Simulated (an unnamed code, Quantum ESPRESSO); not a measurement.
# Charging Ag(111), 4 layers, one monolayer of S on fcc sites, part 2 of 5

How does the Fermi level of Ag(111), 4 layers, one monolayer of S on fcc sites move as charge is added against a counter-electrode?

Quantum ESPRESSO 7.5; plane-wave DFT, PBE, GBRV ultrasoft pseudopotentials; geometry by the unnamed code with PAW datasets.

So far. Step 2 (Relaxation with the unnamed code): The relaxation lowers the energy by 39 meV an atom. Held were the atoms numbered 1 and 2; the forces quoted are those on the free ones.

### Step 3. SCF with pw.x: charge -0.0217 e

ESM with bc3 puts vacuum below and a metal electrode at the cell's upper end, z = c/2, which holds the counter charge and sets the zero of potential. tot_charge counts missing electrons, so a negative value adds electrons. The energies and forces that the log prints for charged cells are not used here.

Level of this step: plane-wave DFT, PBE, GBRV ultrasoft pseudopotentials (Quantum ESPRESSO 7.5).

The input, q0.in:

```
&control
  prefix = 'q0'
  outdir = './out'
  pseudo_dir = './pseudo'
  calculation = 'scf'
  tprnfor = .true.
/
&system
  ibrav = 0
  nat = 5
  ntyp = 2
  ecutwfc = 40
  ecutrho = 200
  occupations = 'smearing'
  smearing = 'mv'
  degauss = 0.02
  assume_isolated = 'esm'
  esm_bc = 'bc3'
  tot_charge = -0.0217
/
&electrons
  conv_thr = 1e-08
  mixing_beta = 0.4
  electron_maxstep = 120
  mixing_mode = 'local-TF'
/
ATOMIC_SPECIES
  Ag  107.8682  ag_pbe_v1.4.uspp.F.UPF
  S   32.0600  s_pbe_v1.4.uspp.F.UPF
CELL_PARAMETERS angstrom
  2.89206673507891 0.00000000002887 0.00000000000000
  1.44603336751446 2.50460326203269 0.00000000000000
  0.00000000000000 0.00000000000000 25.08408780300000
ATOMIC_POSITIONS crystal
  Ag  -0.000000000000 -0.000000000000 -0.103868580751
  Ag  0.333333333333 0.333333333333 -0.009730710551
  Ag  0.666666666667 0.666666666667 0.086340032465
  Ag  -0.000000000000 -0.000000000000 0.182256196770
  S   0.333333333333 0.333333333333 0.268889530785
K_POINTS automatic
  12 12 1 0 0 0
```

Launch:

```bash
> OMP_NUM_THREADS=1 mpirun -n 4 pw.x -nk 4 -in q0.in > q0.out
```

The program printed:

```text
Program PWSCF v.7.5 starts
[citation notice left out]

     Parallel version (MPI & OpenMP), running on       4 processor cores
     Number of MPI processes:                 4
     Threads/MPI process:                     1

     MPI processes distributed on     1 nodes
[...]
Current dimensions of program PWSCF are:
     Max number of different atomic species (ntypx) = 10
     Max number of k-points (npk) =  40000
     Max angular momentum in pseudopotentials (lmaxx) =  4
     Message from routine setup:
     using ibrav=0 with symmetry is DISCOURAGED, use correct ibrav instead

     K-points division:     npool     =       4
     Subspace diagonalization in iterative solution of the eigenvalue problem:
     a serial algorithm will be used

     G-vector sticks info
     --------------------
     sticks:   dense  smooth     PW     G-vecs:    dense   smooth      PW
     Sum         421     313    109                58797    41495    7801

     Using Slab Decomposition

     bravais-lattice index     =            0
     lattice parameter (alat)  =       5.4652  a.u.
     unit-cell volume          =    1226.1459 (a.u.)^3
     number of atoms/cell      =            5
     number of atomic types    =            2
     number of electrons       =        82.02
     number of Kohn-Sham states=           49
     kinetic-energy cutoff     =      40.0000  Ry
     charge density cutoff     =     200.0000  Ry
     scf convergence threshold =      1.0E-08
     mixing beta               =       0.4000
     number of iterations used =            8  local-TF  mixing
     Exchange-correlation=  SLA  PW   PBX  PBC
                           (   1   4   3   4   0   0   0)

     Effective Screening Medium Method
     =================================
     Boundary Conditions: Vacuum-Slab-Metal
     total charge in unit cell        =  -0.0217
     grid points for fit at edges     =        4

     celldm(1)=   5.465214  celldm(2)=   0.000000  celldm(3)=   0.000000
     celldm(4)=   0.000000  celldm(5)=   0.000000  celldm(6)=   0.000000

     crystal axes: (cart. coord. in units of alat)
               a(1) = (   1.000000   0.000000   0.000000 )
               a(2) = (   0.500000   0.866025   0.000000 )
               a(3) = (   0.000000   0.000000   8.673413 )

     reciprocal axes: (cart. coord. in units 2 pi/alat)
               b(1) = (  1.000000 -0.577350  0.000000 )
               b(2) = ( -0.000000  1.154701  0.000000 )
               b(3) = (  0.000000  0.000000  0.115295 )

     PseudoPot. # 1 for Ag read from file:
     ./pseudo/ag_pbe_v1.4.uspp.F.UPF
     Pseudo is Ultrasoft + core correction, Zval = 19.0
     Generated by new atomic code, or converted to UPF format
     Using radial grid of  887 points,  6 beta functions with:
                l(1) =   0
                l(2) =   0
                l(3) =   1
                l(4) =   1
                l(5) =   2
                l(6) =   2
     Q(r) pseudized with  6 coefficients,  rinner =    1.300   1.300   1.300
                                                       1.300   1.300

     PseudoPot. # 2 for S  read from file:
     ./pseudo/s_pbe_v1.4.uspp.F.UPF
     Pseudo is Ultrasoft + core correction, Zval =  6.0
     Generated by new atomic code, or converted to UPF format
     Using radial grid of  907 points,  6 beta functions with:
                l(1) =   0
                l(2) =   0
                l(3) =   1
                l(4) =   1
                l(5) =   2
                l(6) =   2
     Q(r) pseudized with  8 coefficients,  rinner =    1.300   1.300   1.300
                                                       1.300   1.300

     atomic species   valence    mass     pseudopotential
     Ag               19.00   107.86820     Ag( 1.00)
     S                 6.00    32.06000     S ( 1.00)

      6 Sym. Ops. (no inversion) found

   Cartesian axes

     site n.     atom                  positions (alat units)
         1        Ag     tau(   1) = (  -0.0000000  -0.0000000  -0.9008950  )
         2        Ag     tau(   2) = (   0.5000000   0.2886751  -0.0843985  )
         3        Ag     tau(   3) = (   1.0000000   0.5773503   0.7488627  )
         4        Ag     tau(   4) = (   0.0000000   0.0000000   1.5807832  )
         5        S      tau(   5) = (   0.5000000   0.2886751   2.3321898  )

     number of k points=    19  Marzari-Vanderbilt smearing, width (Ry)=  0.0200
                       cart. coord. in units 2pi/alat
        k(    1) = (   0.0000000   0.0000000   0.0000000), wk =   0.0138889
        k(    2) = (  -0.0000000   0.0962250   0.0000000), wk =   0.0833333
        k(    3) = (  -0.0000000   0.1924501   0.0000000), wk =   0.0833333
        k(    4) = (  -0.0000000   0.2886751   0.0000000), wk =   0.0833333
        k(    5) = (  -0.0000000   0.3849002   0.0000000), wk =   0.0833333
        k(    6) = (  -0.0000000   0.4811252   0.0000000), wk =   0.0833333
        k(    7) = (   0.0000000  -0.5773503   0.0000000), wk =   0.0416667
        k(    8) = (   0.0833333   0.1443376   0.0000000), wk =   0.0833333
        k(    9) = (   0.0833333   0.2405626   0.0000000), wk =   0.1666667
        k(   10) = (   0.0833333   0.3367877   0.0000000), wk =   0.1666667
[...]
k(   19) = (   0.3333333  -0.5773503   0.0000000), wk =   0.0277778

     Dense  grid:    58797 G-vectors     FFT dimensions: (  25,  25, 216)

     Smooth grid:    41495 G-vectors     FFT dimensions: (  24,  24, 192)

     Initial potential from superposition of free atoms

     starting charge      79.9998, renormalised to      82.0217

     negative rho (up, down):  2.326E-03 0.000E+00
     Starting wfcs are   56 randomized atomic wfcs

     Self-consistent Calculation

     iteration #  1     ecut=    40.00 Ry     beta= 0.40
     Davidson diagonalization with overlap
     c_bands:  2 eigenvalues not converged
     c_bands:  2 eigenvalues not converged
     c_bands:  1 eigenvalues not converged
     ethr =  1.00E-02,  avg # of iterations = 10.2

     negative rho (up, down):  6.859E-02 0.000E+00

     total energy              =   -1198.85776792 Ry
     estimated scf accuracy    <     197.43897189 Ry

     iteration #  2     ecut=    40.00 Ry     beta= 0.40
[...]
negative rho (up, down):  4.123E-02 0.000E+00

[...]
estimated scf accuracy    <       0.01746696 Ry

     iteration # 11     ecut=    40.00 Ry     beta= 0.40
[...]
negative rho (up, down):  2.302E-05 0.000E+00

[...]
total energy              =   -1206.47658993 Ry
     estimated scf accuracy    <       0.02825530 Ry

     iteration # 12     ecut=    40.00 Ry     beta= 0.40
[...]
negative rho (up, down):  3.631E-03 0.000E+00

[...]
total energy              =   -1206.50556736 Ry
     estimated scf accuracy    <       0.05113791 Ry

     iteration # 13     ecut=    40.00 Ry     beta= 0.40
[...]
c_bands:  3 eigenvalues not converged
[...]
negative rho (up, down):  3.470E-03 0.000E+00

[...]
total energy              =   -1206.51143527 Ry
     estimated scf accuracy    <       0.02534655 Ry

     iteration # 14     ecut=    40.00 Ry     beta= 0.40
[...]
negative rho (up, down):  2.774E-03 0.000E+00

[...]
total energy              =   -1206.51322705 Ry
     estimated scf accuracy    <       0.02306286 Ry

[...]
iteration # 27     ecut=    40.00 Ry     beta= 0.40
[...]
negative rho (up, down):  2.014E-03 0.000E+00

[...]
total energy              =   -1206.49451420 Ry
     estimated scf accuracy    <       0.00000276 Ry

     iteration # 28     ecut=    40.00 Ry     beta= 0.40
[...]
negative rho (up, down):  1.987E-03 0.000E+00

[...]
total energy              =   -1206.49423516 Ry
     estimated scf accuracy    <       0.00000045 Ry

     iteration # 29     ecut=    40.00 Ry     beta= 0.40
[...]
negative rho (up, down):  1.978E-03 0.000E+00

[...]
total energy              =   -1206.49439727 Ry
     estimated scf accuracy    <       0.00000015 Ry

     iteration # 30     ecut=    40.00 Ry     beta= 0.40
[...]
negative rho (up, down):  1.974E-03 0.000E+00

[...]
total energy              =   -1206.49437456 Ry
     estimated scf accuracy    <       0.00000009 Ry

     iteration # 31     ecut=    40.00 Ry     beta= 0.40
[...]
negative rho (up, down):  1.976E-03 0.000E+00

[...]
total energy              =   -1206.49427261 Ry
     estimated scf accuracy    <       0.00000007 Ry

     iteration # 32     ecut=    40.00 Ry     beta= 0.40
[...]
negative rho (up, down):  1.977E-03 0.000E+00

[...]
total energy              =   -1206.49430984 Ry
     estimated scf accuracy    <       0.00000004 Ry

     iteration # 33     ecut=    40.00 Ry     beta= 0.40
[...]
negative rho (up, down):  1.979E-03 0.000E+00

[...]
total energy              =   -1206.49435571 Ry
     estimated scf accuracy    <       0.00000001 Ry

     iteration # 34     ecut=    40.00 Ry     beta= 0.40
[...]
negative rho (up, down):  1.979E-03 0.000E+00

[...]
End of self-consistent calculation

          k = 0.0000 0.0000 0.0000 (  5351 PWs)   bands (ev):

   -95.1110 -95.0576 -95.0505 -94.8894 -58.6101 -58.5528 -58.5237 -58.5237
   -58.4887 -58.4771 -58.4771 -58.4609 -58.4609 -58.3461 -58.3082 -58.3082
   -17.7133 -10.4730  -9.7937  -9.4066  -9.2336  -8.0026  -7.9150  -7.8391
    -7.8391  -7.7458  -7.7458  -7.7368  -7.7368  -7.5474  -7.5474  -7.3871
    -6.8602  -6.8602  -6.7833  -6.7833  -6.4667  -6.4667  -6.1832  -6.1832
    -5.8287  -3.4811  -0.8705  -0.8705  -0.2064   0.4571   0.7046   1.9628
     2.4307

          k =-0.0000 0.0962 0.0000 (  5321 PWs)   bands (ev):

   -95.1102 -95.0567 -95.0499 -94.8887 -58.6080 -58.5523 -58.5318 -58.5257
   -58.4914 -58.4825 -58.4792 -58.4684 -58.4627 -58.3454 -58.3162 -58.3102
   -17.5885 -10.2849  -9.6183  -9.2748  -9.0898  -8.0378  -7.9661  -7.8939
    -7.8033  -7.7459  -7.7277  -7.6685  -7.6407  -7.6212  -7.4857  -7.4587
    -6.9272  -6.9257  -6.8610  -6.7738  -6.6285  -6.4653  -6.3289  -6.1777
    -5.2830  -3.1408  -1.5754  -1.0336  -0.0418   0.6110   0.8673   2.1187
     2.5808

          k =-0.0000 0.1925 0.0000 (  5287 PWs)   bands (ev):

   -95.1081 -95.0544 -95.0481 -94.8866 -58.6025 -58.5590 -58.5458 -58.5315
   -58.5103 -58.4898 -58.4854 -58.4853 -58.4677 -58.3436 -58.3379 -58.3157
   -17.2222  -9.7756  -9.1802  -8.9705  -8.7495  -8.2362  -8.1048  -8.0325
    -7.8813  -7.7753  -7.6572  -7.5362  -7.5101  -7.4502  -7.3678  -7.3520
    -7.2381  -7.0122  -6.9893  -6.7699  -6.7262  -6.4684  -6.1658  -6.0011
    -4.5164  -3.1246  -2.3241  -1.4342   0.3819   1.0608   1.3660   2.5760
     3.0391

          k =-0.0000 0.2887 0.0000 (  5250 PWs)   bands (ev):

   -95.1052 -95.0511 -95.0458 -94.8838 -58.5964 -58.5872 -58.5488 -58.5394
   -58.5387 -58.5130 -58.4934 -58.4884 -58.4747 -58.3679 -58.3409 -58.3233
   -16.6436  -9.2355  -8.9417  -8.8241  -8.6190  -8.4627  -8.2438  -8.0298
    -7.9597  -7.7412  -7.6042  -7.4798  -7.3650  -7.1866  -7.1598  -7.0642
    -6.9671  -6.9517  -6.7596  -6.6397  -6.6281  -6.4653  -6.1527  -5.5276
    -4.7321  -3.6175  -1.9039  -1.3726   1.0808   1.8234   2.2086   3.2873
     3.8149

          k =-0.0000 0.3849 0.0000 (  5240 PWs)   bands (ev):

   -95.1023 -95.0477 -95.0436 -94.8810 -58.6190 -58.5919 -58.5718 -58.5555
   -58.5472 -58.5231 -58.5016 -58.4917 -58.4818 -58.3975 -58.3387 -58.3309
   -15.9234  -9.1560  -9.0759  -8.9626  -8.8707  -8.6735  -8.4992  -8.0169
    -7.8299  -7.7469  -7.5658  -7.3315  -7.2147  -7.1126  -6.7614  -6.6953
    -6.5291  -6.4413  -6.3658  -6.3640  -6.2855  -6.1204  -6.0889  -5.7138
    -4.4401  -2.6243  -2.3123  -0.3945   2.0012   2.8502   3.2837   3.6117
     3.8775

          k =-0.0000 0.4811 0.0000 (  5216 PWs)   bands (ev):

   -95.1001 -95.0450 -95.0421 -94.8789 -58.6411 -58.5977 -58.5929 -58.5628
   -58.5529 -58.5213 -58.5074 -58.4955 -58.4869 -58.4187 -58.3370 -58.3364
   -15.2315  -9.3849  -9.2263  -9.1462  -9.0731  -8.8651  -8.7744  -8.2350
    -8.0437  -7.9190  -7.6488  -7.2667  -7.1203  -6.9368  -6.6931  -6.3936
    -6.2803  -6.2058  -6.1656  -6.1125  -6.0452  -5.9300  -5.1174  -4.2586
    -3.2009  -2.5846  -1.5541   0.0554   1.4007   2.1513   2.5353   3.6962
     4.3484

[...]
the Fermi energy is    -3.1399 ev

!    total energy              =   -1206.49435563 Ry
     estimated scf accuracy    <          1.1E-09 Ry
     smearing contrib. (-TS)   =      -0.00178900 Ry
     internal energy E=F+TS    =   -1206.49256663 Ry

     The total energy is F=E-TS. E is the sum of the following terms:
     one-electron contribution = -116766.51839966 Ry
     hartree contribution      =   58366.25221886 Ry
     xc contribution           =    -124.26196146 Ry
     ewald contribution        =   57318.03557562 Ry

     convergence has been achieved in  34 iterations

     negative rho (up, down):  1.979E-03 0.000E+00

     Forces acting on atoms (cartesian axes, Ry/au):

     atom    1 type  1   force =     0.00000000    0.00000000   -0.00548274
     atom    2 type  1   force =     0.00000000    0.00000000    0.00485793
     atom    3 type  1   force =     0.00000000    0.00000000    0.00023338
     atom    4 type  1   force =     0.00000000    0.00000000   -0.00075332
     atom    5 type  2   force =     0.00000000    0.00000000    0.00139009

     Total force =     0.007498     Total SCF correction =     0.000276

[...]
=------------------------------------------------------------------------------=
   JOB DONE.
=------------------------------------------------------------------------------=
[...]
```

This step gave:

```
Fermi energy                                                   : -3.140 eV
vacuum line at the lower end of the cell, over the Fermi level : 4.452 eV
slope of the potential above                                   : -0.5415 eV/Å
vacuum line at the upper end of the cell, over the Fermi level : 3.141 eV
```

The potential energy, planar mean oscillates, so the rows of the table below give means over windows of 2.38 Å about each position, cut where the curve ends. Its maxima inside the range that stand out by 2 % of the span (Å: eV): -1.4: 0.741, 0.9: 1.01, 3.4: 1.08, 5.7: 0.500, 8.6: 5.08. Its minima: -2.5: -22.4, -0.2: -22.8, 2.2: -22.6, 4.5: -22.7, 6.7: -17.3.

Electrostatic potential energy of an electron; zero at the Fermi level. Table of potential energy, planar mean by z; means over each step:

```csv
z (Å),"potential energy, planar mean (eV)"
-11.35,4.45
-8.97,4.45
-6.59,4.44
-4.21,1.70
-1.83,-8.87
0.55,-8.54
2.93,-8.58
5.31,-9.55
7.69,-2.37
10.07,4.47
```

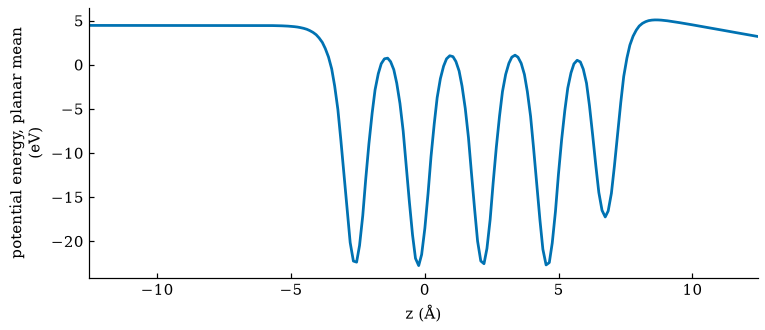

Potential energy, planar mean, plotted against z.

The run needed 34 iterations to bring the estimated error under 1e-08 Ry.

Inside the slab this potential holds the local part of the pseudopotentials, which can be repulsive at the nuclei; only its value in the vacuum has a meaning of its own.

Gauss's law asks for a slope of 180.95 q/A = -0.542 eV/Å in the gap; the run gives -0.542.

### Step 4. Self-consistent run: charge -0.0109 e

The charge is stepped; where the run before has converged, its density is the start.

q1.in, as its differences from the input of step 3:

```diff
@@ -1,3 +1,3 @@
 &control
-  prefix = 'q0'
+  prefix = 'q1'
   outdir = './out'
@@ -18,3 +18,3 @@
   esm_bc = 'bc3'
-  tot_charge = -0.0217
+  tot_charge = -0.0109
 /
@@ -25,2 +25,3 @@
   mixing_mode = 'local-TF'
+  startingpot = 'file'
 /
```

Launch:

```bash
> cp -r out/q0.save out/q1.save
> OMP_NUM_THREADS=1 mpirun -n 4 pw.x -nk 4 -in q1.in > q1.out
```

The program printed:

```text
[banner, memory and clock lines left out]
Program PWSCF v.7.5 starts
[...]
Message from routine setup:
[...]
number of electrons       =        82.01
     number of Kohn-Sham states=           49
     kinetic-energy cutoff     =      40.0000  Ry
     charge density cutoff     =     200.0000  Ry
[...]
number of k points=    19  Marzari-Vanderbilt smearing, width (Ry)=  0.0200
[...]
Dense  grid:    58797 G-vectors     FFT dimensions: (  25,  25, 216)
[...]
The initial density is read from file :
[...]
negative rho (up, down):  1.978E-03 0.000E+00
     Starting wfcs are   56 randomized atomic wfcs
[...]
negative rho (up, down):  2.247E-03 0.000E+00
[...]
estimated scf accuracy    <       0.95093845 Ry
[...]
negative rho (up, down):  2.804E-03 0.000E+00
[...]
estimated scf accuracy    <       0.31272274 Ry
[...]
negative rho (up, down):  2.207E-03 0.000E+00
[...]
estimated scf accuracy    <       0.01117294 Ry
[...]
negative rho (up, down):  1.801E-03 0.000E+00
[...]
estimated scf accuracy    <       0.00487664 Ry
[...]
negative rho (up, down):  1.160E-03 0.000E+00
[...]
estimated scf accuracy    <       0.00227574 Ry
[...]
negative rho (up, down):  9.499E-04 0.000E+00
[...]
estimated scf accuracy    <       0.01142327 Ry
[...]
negative rho (up, down):  7.361E-04 0.000E+00
[...]
estimated scf accuracy    <       0.00501409 Ry
[...]
negative rho (up, down):  8.626E-04 0.000E+00
[...]
estimated scf accuracy    <       0.00145151 Ry
[...]
negative rho (up, down):  1.030E-03 0.000E+00
[...]
estimated scf accuracy    <       0.00035831 Ry
[...]
negative rho (up, down):  1.164E-03 0.000E+00
[...]
estimated scf accuracy    <       0.00018935 Ry
[...]
negative rho (up, down):  1.545E-03 0.000E+00
[...]
estimated scf accuracy    <       0.00014517 Ry
[...]
negative rho (up, down):  1.751E-03 0.000E+00
[...]
estimated scf accuracy    <       0.00000918 Ry
[...]
negative rho (up, down):  1.905E-03 0.000E+00
[...]
estimated scf accuracy    <       0.00001251 Ry
[...]
negative rho (up, down):  1.967E-03 0.000E+00
[...]
estimated scf accuracy    <       0.00000202 Ry
[...]
negative rho (up, down):  1.988E-03 0.000E+00
[...]
estimated scf accuracy    <       0.00000109 Ry
[...]
negative rho (up, down):  1.996E-03 0.000E+00
[...]
estimated scf accuracy    <       0.00000011 Ry
[...]
negative rho (up, down):  1.989E-03 0.000E+00
[...]
estimated scf accuracy    <       0.00000038 Ry
[...]
negative rho (up, down):  2.008E-03 0.000E+00
[...]
estimated scf accuracy    <       0.00000008 Ry
[...]
negative rho (up, down):  2.008E-03 0.000E+00
[...]
estimated scf accuracy    <       0.00000001 Ry
[...]
negative rho (up, down):  2.008E-03 0.000E+00
[...]
estimated scf accuracy    <       0.00000003 Ry
[...]
negative rho (up, down):  2.001E-03 0.000E+00
[...]
estimated scf accuracy    <       0.00000003 Ry
[...]
negative rho (up, down):  2.002E-03 0.000E+00
[...]
the Fermi energy is    -4.3937 ev
!    total energy              =   -1206.49133051 Ry
     estimated scf accuracy    <          3.4E-09 Ry
     smearing contrib. (-TS)   =      -0.00172978 Ry
     internal energy E=F+TS    =   -1206.48960072 Ry
[...]
one-electron contribution = -116758.97493244 Ry
     hartree contribution      =   58358.70488822 Ry
     xc contribution           =    -124.25513212 Ry
     ewald contribution        =   57318.03557562 Ry
     convergence has been achieved in  22 iterations
     negative rho (up, down):  2.002E-03 0.000E+00
[...]
Total force =     0.007445     Total SCF correction =     0.000656
[...]
```

Read from the output:

```
Fermi energy                                                   : -4.394 eV
vacuum line at the lower end of the cell, over the Fermi level : 4.451 eV
slope of the potential above                                   : -0.2720 eV/Å
vacuum line at the upper end of the cell, over the Fermi level : 4.394 eV
```

The electrode's potential over the Fermi level goes from 3.141 to 4.394 eV, the far face's from 4.452 to 4.451 eV.

(Continued in part 3 of 5.)

[Logs are printed without paths, hosts, clocks, repeated set-up lines and the standing remarks that a program may print on its own settings, such as how far it seeks lower states.]

[Hosts, paths, dates, database ids (printed as entryN), source tags and the programs' standing remarks are cut or masked in the printed files.]

[Maps of the electrostatic potential energy from the unnamed code leave out the sawtooth potential of an applied field or a dipole correction, so their vacuum need not be flat; planar profiles and work functions include it.]
